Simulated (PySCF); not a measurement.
C4H9Cl3Ge (SMILES CCC[CH2][Ge]([Cl])([Cl])[Cl])

The calculation's input:

```
{"job": {"kind": "uv", "xc": "B3LYP", "basis": "def2-SVPD", "ip": false, "nstates": 15}, "charge": 0, "multiplicity": 1}
Ge     1.279133     1.805572     1.433899
Cl     1.251710     2.050990     3.564419
Cl     3.325925     1.813325     0.786877
Cl     0.338646     3.524663     0.557998
C      0.388345     0.187897     0.869351
C      0.366276     0.054719    -0.649850
C     -0.302807    -1.225462    -1.145244
C     -1.778585    -1.338323    -0.795409
H      0.922737    -0.648999     1.348922
H     -0.622195     0.229214     1.305965
H     -0.148946     0.929418    -1.083653
H      1.401141     0.092032    -1.028964
H     -0.182580    -1.270370    -2.240445
H      0.245039    -2.097495    -0.746471
H     -2.222382    -2.245677    -1.231358
H     -1.944679    -1.388187     0.292165
H     -2.345337    -0.473908    -1.177972
```

Run with:

```sh
OMP_NUM_THREADS=2 python probes_run.py task.json out
```

Geometry: PBE0-D3(BJ)/def2-SVP.

Theory: B3LYP/def2-SVPD, SCF density, gas phase (PySCF 2.14.0).

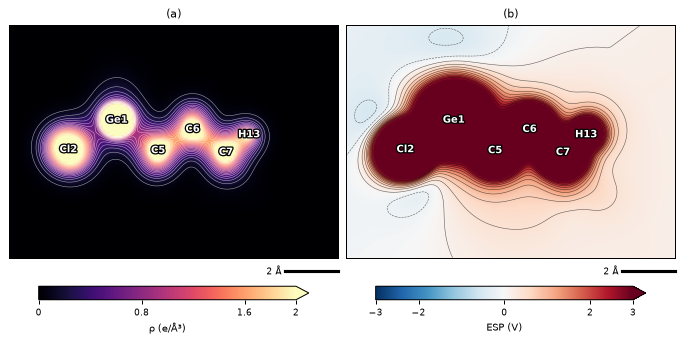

Figure 1. (a) total electron density; (b) molecular electrostatic potential on the plane of atoms C5, C6 and C7.

What do the fields say about this system?

The section cuts through Ge, Cl, C and H sites.
C–C (1.53 Å): the density is about 1.6 e/Å³ at the midpoint.
C–Ge (1.93 Å): ρ is about 0.94 e/Å³ halfway.
Ge–Cl (2.14 Å): ρ at the midpoint is about 0.75 e/Å³.
C–H (1.10 Å): the density is about 1.9 e/Å³ at the midpoint.
In this plane, outside the dense part of the molecule, the potential is most negative (−0.5 V) near Cl2.

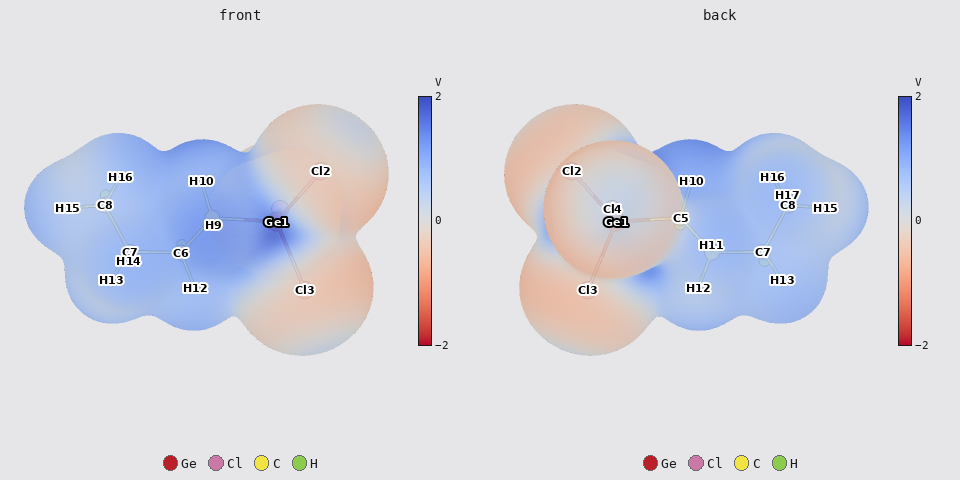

Figure 2. The electrostatic potential painted on the density surface at 0.002 e/bohr³, seen from the front and from behind; red is negative and blue positive.

Which sites attract a positive test charge, and which a negative one?

A positive charge is drawn to the negative regions and a negative charge to the positive ones. The most negative region (about −0.5 V) lies over Cl2, Cl3 and Cl4, the most positive (about +1.5 V) over Ge1. Cl2 shows a σ-hole: about +0.2 V at the tip opposite its bond, against about −0.3 V on its flanks. Cl3 shows a σ-hole: about +0.2 V at the tip opposite its bond, against about −0.3 V on its flanks. Cl4 shows a σ-hole: about +0.2 V at the tip opposite its bond, against about −0.3 V on its flanks.

The TDDFT B3LYP/def2-SVPD run behind this (17 atoms in its input) took 50 s of wall time on 2 threads of Intel Xeon 6975P-C, with a peak memory of 1.5 GiB. The host was shared with other jobs, which can slow a run.
